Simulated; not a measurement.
# Sn: band gap under strain

Aim: follow the gap of Sn (diamond) through these states: -1.8 % biaxial strain in x and y, z held; +3.0 % equal strain in all directions; +5.0 % strain along x alone. The table at the end shows which levels were run.

The runs shown are made with an electronic-structure code. PAW datasets, plane waves. Calculated at 0 K for a non-magnetic cell.

## Step 1: Starting point

The unstrained cell was relaxed with r2SCAN; in each strained cell the atoms were relaxed again with r2SCAN. Names of k-points are those of the unstrained zone, where strain can split equivalent points. First state: -1.8 % biaxial strain in x and y, z held.

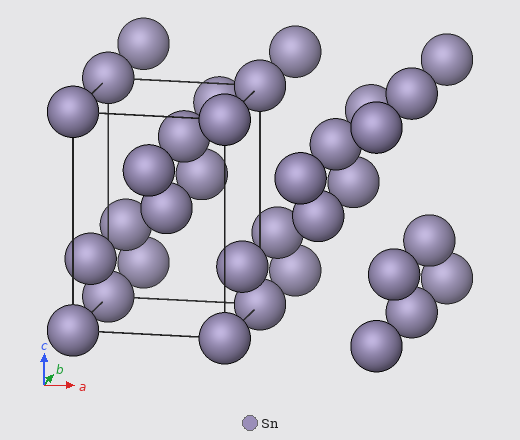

The structure, slightly off an axis: tin purple. 2×2×1 conventional cells are drawn.

Coordinates:

```
CELL_PARAMETERS angstrom
0.00000 3.22567 3.28446
3.22567 0.00000 3.28446
3.22567 3.22567 0.00000
ATOMIC_POSITIONS crystal
Sn 0.00000 0.00000 0.00000
Sn 0.25000 0.25000 0.25000
```

## Step 2: -1.8 % biaxial strain in x and y, z held: PBE

input.yaml

```yaml
crystal:
  lattice:
    - [0.0, 3.2256679491, 3.2844597792]
    - [3.2256679491, 0.0, 3.2844597792]
    - [3.2256679491, 3.2256679491, 0.0]
  atoms:
    - { symbol: Sn, position: [0.0, 0.0, 0.0] }
    - { symbol: Sn, position: [0.25, 0.25, 0.25] }
kpoints:
  mp_grid: { grid: [6, 6, 6] }
  band_path:
    path:
      - [0.0, 0.0, 0.0]
      - [0.5, 0.0, 0.5]
      - [0.625, 0.25, 0.625]
      - [0.375, 0.375, 0.75]
      - [0.5, 0.5, 0.5]
      - [0.5, 0.25, 0.75]
    npoints: 1
hamiltonian:
  xc: pbe
scf:
  occupations: { method: fermi_dirac, width: 0.02 }
  n_extra_bands: 4
output:
  forces: true
  stress: true
  eigenvalues: true
```

What it wrote (excerpt; [...] marks lines left out):

```text
Warning: RAYON_NUM_THREADS=4 ignored (pool sized by the plan → 4); use --threads N
scf.n_extra_bands = 4 over 14 filled bands (N_el = 28.0): the run solves 18 bands
[...]
Pseudopotentials: kind: paw
Pseudopotential: Sn, paw, valence charge 14, recommended cutoff 420 eV (normal), Sn.paw
Functional definition: PBE
[...]
Crystal: 2 atoms, lattice volume = 68.349 Å³
Basis set: ecut = 420 eV, 1363 PW (Γ), exchange–correlation on 64×64×64 points (8 copies of the dense FFT grid, shifted against one another)
Bands: 18, of which v1, the nominal top of the filled ones, is band 14 counted from 1 (13 counted from 0)
Symmetry: 16 space group operations
Space group: I41/amd (ITA 141), of the structure as read, at distance tolerance 4.1e-5 Å
k-points: 30 of 216
[...]
SCF iter   1: F=—  HF=-12048.340099 eV  |F-HF|=—  |Δ(HF+E_count)|=         —  Δρ=6.80e-4  dr2=2.11e-4  ethr=1.77e-3  ⟨swp⟩=6.2  Hψ=2948  notcnv=0
[...]
SCF iter   6: F=-12048.339248 eV  HF=-12048.339248 eV  |F-HF|=4.59e-9  |Δ(HF+E_count)|=  7.09e-11  Δρ=3.05e-6  dr2=4.16e-9  ethr=3.57e-10  ⟨swp⟩=5.8  Hψ=2441  notcnv=0
[...]
NSCF: frozen V_eff on 6 k-points
SCF converged after 6 iterations
Free energy (F): -12048.339248 eV
[...]
E sigma→0 (E₀):  -12048.338939 eV
Entropy (-TS):   -0.000619 eV (-0.310 meV/atom)
Fermi energy:    7.816271 eV
[...]
--- Forces (eV/Å), atoms counted from 1 ---
  atom   1  Sn    -0.00000000    -0.00000000     0.00000000
  atom   2  Sn    -0.00000000     0.00000000     0.00000000
[...]
--- Stress (GPa, compression-positive) ---
        3.482664       0.000000       0.000000
        0.000000       3.482664       0.000000
        0.000000       0.000000       2.933418
  P = ⅓ Tr σ = 3.2996 GPa (32.996 kbar)
--- Band table (eV; the first three rows and the last of 30) ---
  k-point 0: bands = ["-13.8526", "-13.8526", "-13.8451", "-13.7926", "-13.7892", "-13.4882", "-13.4782", "-13.4782", "-13.4758", "-13.4701", "-2.7700", "7.1939", "7.8359", "7.9585", "7.9585", "9.9671", "9.9671", "10.0406"]
[...]
```

It took 0.97 s on 4 threads of an Arm CPU, shared host; peak memory 0.34 GiB.

With PBE the last filled band overlaps the next by 0.14 eV, so there is no gap.

Levels at the named points, in eV from the top of band v (v: the last filled band by count, c: the next):

| point | v−1 | v | c | c+1 |
| --- | --- | --- | --- | --- |
| Γ | -0.12 | 0.00 | 0.00 | 2.01 |
| X | -2.62 | -2.62 | 0.66 | 0.66 |
| U | -3.50 | -2.26 | 0.94 | 3.18 |
| K | -3.50 | -2.16 | 1.06 | 3.36 |
| L | -1.31 | -1.18 | -0.14 | 3.07 |
| W | -3.16 | -3.16 | 3.35 | 3.35 |

## Step 3: -1.8 % biaxial strain in x and y, z held: r2SCAN

Changes to input.yaml since step 2:

```diff
@@ -20,3 +20,3 @@
 hamiltonian:
-  xc: pbe
+  xc: r2scan
 scf:
```

What it wrote (excerpt; [...] marks lines left out):

```text
Warning: RAYON_NUM_THREADS=4 ignored (pool sized by the plan → 4); use --threads N
scf.n_extra_bands = 4 over 14 filled bands (N_el = 28.0): the run solves 18 bands
[...]
Pseudopotentials: kind: paw
Pseudopotential: Sn, paw, valence charge 14, recommended cutoff 500 eV (meta_gga), Sn.paw
Functional definition: r2SCAN
[...]
Crystal: 2 atoms, lattice volume = 68.349 Å³
Basis set: ecut = 500 eV, 1743 PW (Γ), exchange–correlation on 144×144×144 points (64 copies of the dense FFT grid, shifted against one another)
Bands: 18, of which v1, the nominal top of the filled ones, is band 14 counted from 1 (13 counted from 0)
Symmetry: 16 space group operations
Space group: I41/amd (ITA 141), of the structure as read, at distance tolerance 4.1e-5 Å
k-points: 30 of 216
[...]
SCF iter   1: F=—  HF=-12077.224339 eV  |F-HF|=—  |Δ(HF+E_count)|=         —  Δρ=5.03e-3  dr2=6.97e-3  dr2_τ=5.34e-3  ethr=1.77e-3  ⟨swp⟩=6.2  Hψ=2946  notcnv=0
[...]
SCF iter   6: F=-12077.233891 eV  HF=-12077.233891 eV  |F-HF|=1.13e-10  |Δ(HF+E_count)|=   1.88e-8  Δρ=6.80e-7  dr2=1.51e-10  dr2_τ=7.05e-12  ethr=8.52e-11  ⟨swp⟩=3.2  Hψ=1917  notcnv=0
[...]
NSCF: frozen V_eff on 6 k-points
SCF converged after 6 iterations
Free energy (F): -12077.233891 eV
[...]
E sigma→0 (E₀):  -12077.233738 eV
Entropy (-TS):   -0.000305 eV (-0.153 meV/atom)
Fermi energy:    7.811798 eV
[...]
--- Forces (eV/Å), atoms counted from 1 ---
  atom   1  Sn    -0.00000000     0.00000000     0.00000000
  atom   2  Sn    -0.00000000     0.00000000     0.00000000
[...]
--- Stress (GPa, compression-positive) ---
        1.895909       0.000000       0.000000
        0.000000       1.895909      -0.000000
        0.000000       0.000000       1.267654
  P = ⅓ Tr σ = 1.6865 GPa (16.865 kbar)
--- Band table (eV; the first three rows and the last of 30) ---
  k-point 0: bands = ["-14.6975", "-14.6975", "-14.6899", "-14.6328", "-14.6299", "-14.3139", "-14.3029", "-14.3029", "-14.2941", "-14.2872", "-3.3654", "7.4030", "7.6832", "7.8136", "7.8136", "9.9589", "9.9589", "10.0406"]
[...]
```

Wall time 2.3 s (4 threads of an Arm CPU, shared host); peak memory 0.55 GiB.

With r2SCAN the filled and empty bands touch: the gap is zero within 0.02 eV.

Stress along x, y, z: 1.90, 1.90, 1.27 GPa (compression positive).

## Step 4: -1.8 % biaxial strain in x and y, z held: HSE06

Changes to input.yaml since step 3:

```diff
@@ -9,3 +9,3 @@
 kpoints:
-  mp_grid: { grid: [6, 6, 6] }
+  mp_grid: { grid: [4, 4, 4] }
   band_path:
@@ -20,3 +20,3 @@
 hamiltonian:
-  xc: r2scan
+  xc: hse06
 scf:
```

What it wrote (excerpt; [...] marks lines left out):

```text
Warning: output.stress: scf.convergence.dr2_threshold = 1e-7 eV (the SCF's general default) is looser than the 2e-10 eV advised for a printed stress (1e-10 eV for each atom of the cell: 2). What an SCF threshold leaves in a stress goes as its square root, and in the free energy as the [...]
Warning: output.stress: scf.exx.energy_threshold = 1e-6 eV is looser than the 2e-8 eV advised for a stress under a hybrid functional (1e-8 eV for each atom of the cell: 2). Every SCF of the exchange loop can meet its threshold on dr2 while the loop round them stops early: no threshold on [...]
Warning: RAYON_NUM_THREADS=4 ignored (pool sized by the plan → 4); use --threads N
scf.n_extra_bands = 4 over 14 filled bands (N_el = 28.0): the run solves 18 bands
[...]
Pseudopotentials: kind: paw
Pseudopotential: Sn, paw, valence charge 14, recommended cutoff 420 eV (normal), Sn.paw
Functional definition: HSE06
[...]
Crystal: 2 atoms, lattice volume = 68.349 Å³
Basis set: ecut = 420 eV, 1363 PW (Γ), exchange–correlation on 64×64×64 points (8 copies of the dense FFT grid, shifted against one another)
[...]
hybrid outer 2: dexx = +1.902e-6 eV, tail = 2.02e-8 eV, Δε = 4.31e-3 eV (about 7.91e-5 eV left of the loop's levels)
NSCF: frozen V_eff on 6 k-points
hybrid SCF converged: 2 outer / 8 inner (+6 warm-up), last move |dexx| = 1.90e-6 eV, tail = 2.02e-8 eV
Stability not checked: this state was not tested for a lower state beside it, because the functional holds exact exchange (a hybrid, or Hartree-Fock), whose exchange loop this test does not read (fock_operator; see scf.lower_state_search)
Free energy (F): -12056.526188 eV
Frozen-core exchange: fock
[...]
E sigma→0 (E₀):  -12056.525753 eV
Entropy (-TS):   -0.000869 eV (-0.435 meV/atom)
Fermi energy:    7.709495 eV
[...]
--- Forces (eV/Å), atoms counted from 1 ---
  atom   1  Sn     0.00000000     0.00000000     0.00000000
  atom   2  Sn     0.00000000    -0.00000000     0.00000000
[...]
--- Stress (GPa, compression-positive) ---
        2.134837       0.000000       0.000000
        0.000000       2.134837       0.000000
        0.000000      -0.000000       1.638884
  P = ⅓ Tr σ = 1.9695 GPa (19.695 kbar)
--- Band table (eV; the first three rows and the last of 13) ---
  k-point 0: bands = ["-16.2024", "-16.2024", "-16.1968", "-16.1388", "-16.1386", "-15.8284", "-15.8157", "-15.8157", "-15.8073", "-15.7981", "-4.1152", "7.5367", "7.5506", "7.7095", "7.7095", "10.2414", "10.2414", "10.3173"]
[...]
```

Run time: 18 s. Hardware: 4 threads of an Arm CPU, shared host; peak memory 0.79 GiB.

With HSE06 the filled and empty bands touch: the gap is zero within 0.02 eV.

## Step 5: +3.0 % equal strain in all directions: PBE

Space group Fd-3m (No. 227), cubic; a = 6.769 Å in the conventional setting, 38.77 Å³ an atom. Around Sn lie 4 Sn at 2.93 Å.

Changes to input.yaml since step 4:

```diff
@@ -2,5 +2,5 @@
   lattice:
-    - [0.0, 3.2256679491, 3.2844597792]
-    - [3.2256679491, 0.0, 3.2844597792]
-    - [3.2256679491, 3.2256679491, 0.0]
+    - [0.0, 3.3846358024, 3.3846358024]
+    - [3.3846358024, 0.0, 3.3846358024]
+    - [3.3846358024, 3.3846358024, 0.0]
   atoms:
@@ -9,3 +9,3 @@
 kpoints:
-  mp_grid: { grid: [4, 4, 4] }
+  mp_grid: { grid: [6, 6, 6] }
   band_path:
@@ -20,3 +20,3 @@
 hamiltonian:
-  xc: hse06
+  xc: pbe
 scf:
```

What it wrote (excerpt; [...] marks lines left out):

```text
Warning: RAYON_NUM_THREADS=4 ignored (pool sized by the plan → 4); use --threads N
scf.n_extra_bands = 4 over 14 filled bands (N_el = 28.0): the run solves 18 bands
[...]
Pseudopotentials: kind: paw
Pseudopotential: Sn, paw, valence charge 14, recommended cutoff 420 eV (normal), Sn.paw
Functional definition: PBE
[...]
Crystal: 2 atoms, lattice volume = 77.547 Å³
Basis set: ecut = 420 eV, 1459 PW (Γ), exchange–correlation on 64×64×64 points (8 copies of the dense FFT grid, shifted against one another)
Bands: 18, of which v1, the nominal top of the filled ones, is band 14 counted from 1 (13 counted from 0)
Symmetry: 48 space group operations
Space group: Fd-3m (ITA 227), of the structure as read, at distance tolerance 4.3e-5 Å
k-points: 16 of 216
[...]
SCF iter   1: F=—  HF=-12048.373434 eV  |F-HF|=—  |Δ(HF+E_count)|=         —  Δρ=9.12e-4  dr2=7.28e-4  ethr=1.77e-3  ⟨swp⟩=6.1  Hψ=1536  notcnv=0
[...]
SCF iter   6: F=-12048.372711 eV  HF=-12048.372711 eV  |F-HF|=3.96e-8  |Δ(HF+E_count)|=   2.63e-7  Δρ=8.41e-6  dr2=3.59e-8  ethr=3.57e-10  ⟨swp⟩=3.4  Hψ=1153  notcnv=0
[...]
NSCF: frozen V_eff on 6 k-points
SCF converged after 6 iterations
Free energy (F): -12048.372711 eV
[...]
E sigma→0 (E₀):  -12048.372247 eV
Entropy (-TS):   -0.000927 eV (-0.464 meV/atom)
Fermi energy:    6.119312 eV
[...]
--- Forces (eV/Å), atoms counted from 1 ---
  atom   1  Sn     0.00000000    -0.00000000    -0.00000000
  atom   2  Sn     0.00000000    -0.00000000    -0.00000000
[...]
--- Stress (GPa, compression-positive) ---
       -1.585218       0.000000       0.000000
        0.000000      -1.585218      -0.000000
       -0.000000       0.000000      -1.585218
  P = ⅓ Tr σ = -1.5852 GPa (-15.852 kbar)
--- Band table (eV; the first three rows and the last of 16) ---
  k-point 0: bands = ["-15.1461", "-15.1461", "-15.1461", "-15.1027", "-15.1027", "-14.8846", "-14.8846", "-14.8824", "-14.8824", "-14.8824", "-3.4868", "4.8560", "6.4197", "6.4197", "6.4197", "8.4625", "8.4625", "8.4625"]
[...]
```

It took 0.67 s on 4 threads of an Arm CPU, shared host; peak memory 0.32 GiB.

With PBE the last filled band overlaps the next by 0.31 eV, so there is no gap.

Levels at the named points, in eV from the top of band v (v: the last filled band by count, c: the next):

```csv
point,v−1,v,c,c+1
Γ,0.00,0.00,0.00,2.04
X,-2.17,-2.17,0.85,0.85
U,-2.92,-1.86,1.06,3.06
K,-2.92,-1.86,1.06,3.06
L,-1.03,-1.03,-0.31,3.07
W,-2.64,-2.64,2.96,2.96
```

## Step 6: +3.0 % equal strain in all directions: r2SCAN

Changes to input.yaml since step 5:

```diff
@@ -20,3 +20,3 @@
 hamiltonian:
-  xc: pbe
+  xc: r2scan
 scf:
```

What it wrote (excerpt; [...] marks lines left out):

```text
Warning: RAYON_NUM_THREADS=4 ignored (pool sized by the plan → 4); use --threads N
scf.n_extra_bands = 4 over 14 filled bands (N_el = 28.0): the run solves 18 bands
[...]
Pseudopotentials: kind: paw
Pseudopotential: Sn, paw, valence charge 14, recommended cutoff 500 eV (meta_gga), Sn.paw
Functional definition: r2SCAN
[...]
Crystal: 2 atoms, lattice volume = 77.547 Å³
Basis set: ecut = 500 eV, 1989 PW (Γ), exchange–correlation on 144×144×144 points (64 copies of the dense FFT grid, shifted against one another)
Bands: 18, of which v1, the nominal top of the filled ones, is band 14 counted from 1 (13 counted from 0)
Symmetry: 48 space group operations
Space group: Fd-3m (ITA 227), of the structure as read, at distance tolerance 4.3e-5 Å
k-points: 16 of 216
[...]
SCF iter   1: F=—  HF=-12077.174073 eV  |F-HF|=—  |Δ(HF+E_count)|=         —  Δρ=4.99e-3  dr2=8.18e-3  dr2_τ=3.10e-3  ethr=1.77e-3  ⟨swp⟩=6.1  Hψ=1565  notcnv=0
[...]
SCF iter   6: F=-12077.178598 eV  HF=-12077.178598 eV  |F-HF|=1.60e-9  |Δ(HF+E_count)|=   1.08e-8  Δρ=1.34e-6  dr2=1.80e-9  dr2_τ=8.96e-11  ethr=1.58e-10  ⟨swp⟩=2.6  Hψ=944  notcnv=0
[...]
NSCF: frozen V_eff on 6 k-points
SCF converged after 6 iterations
Free energy (F): -12077.178598 eV
[...]
E sigma→0 (E₀):  -12077.178334 eV
Entropy (-TS):   -0.000527 eV (-0.264 meV/atom)
Fermi energy:    6.135618 eV
[...]
--- Forces (eV/Å), atoms counted from 1 ---
  atom   1  Sn     0.00000000    -0.00000000     0.00000000
  atom   2  Sn     0.00000000    -0.00000000     0.00000000
[...]
--- Stress (GPa, compression-positive) ---
       -3.070955      -0.000000       0.000000
       -0.000000      -3.070955      -0.000000
        0.000000       0.000000      -3.070955
  P = ⅓ Tr σ = -3.0710 GPa (-30.710 kbar)
--- Band table (eV; the first three rows and the last of 16) ---
  k-point 0: bands = ["-16.0005", "-16.0005", "-16.0005", "-15.9532", "-15.9532", "-15.7212", "-15.7212", "-15.7212", "-15.7180", "-15.7180", "-4.0659", "4.9910", "6.2555", "6.2555", "6.2555", "8.4492", "8.4492", "8.4492"]
[...]
```

Wall time 1.5 s (4 threads of an Arm CPU, shared host); peak memory 0.52 GiB.

At the r2SCAN level the bands overlap by 0.12 eV: a metal or semimetal.

Stress along x, y, z: -3.07, -3.07, -3.07 GPa (compression positive).

[end of part 1 of 2]
